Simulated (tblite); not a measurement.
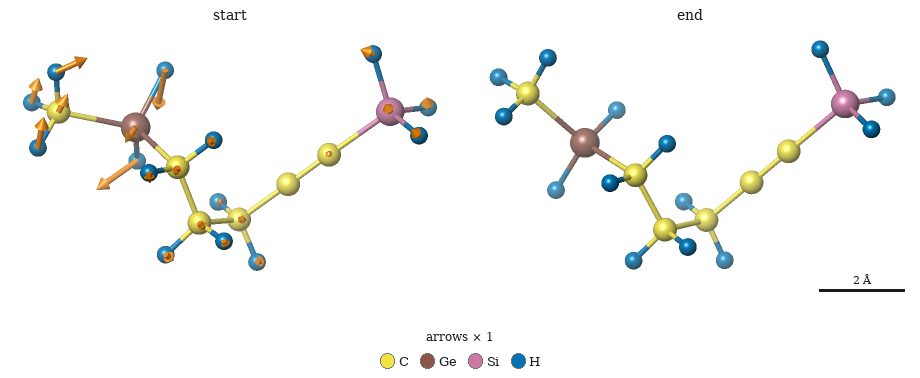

The structure of C$_{6}$H$_{14}$GeSi before (left) and after (right) a relaxation, at one scale. The orange arrows give the displacements, at their true length.

The picture is a ball-and-stick view, seen face on.

Computed with GFN2-xTB geometry optimisation, gas phase in tblite 0.8.0. 

What changed between the two?

Over 186 geometry steps the energy falls by 0.388 eV. An H atom moves most after the best rigid fit: 1.38 Å. Largest moves by element: H 1.38 Å, C 0.51 Å, Ge 0.47 Å, Si 0.31 Å. Near-neighbour distances that change, for instance: Ge–H 1.559 → 1.511 Å, C–H 1.131 → 1.086 Å, C–C 1.484 → 1.524 Å, C–Ge 1.933 → 1.969 Å. Bond angles that change, for instance: C–Ge–H 106.8° → 112.3°, C–C–H 114.0° → 109.6°, H–C–H 112.4° → 108.1°. Among other motions, groups turn about C–Ge by about 40°, C–Ge by about 20°.

The GFN2-xTB geometry optimisation behind this (22 atoms in its input) needed 1.8 s of wall time on one thread of Arm Neoverse V1, with a peak memory of 0.18 GiB. The host was shared with other jobs.
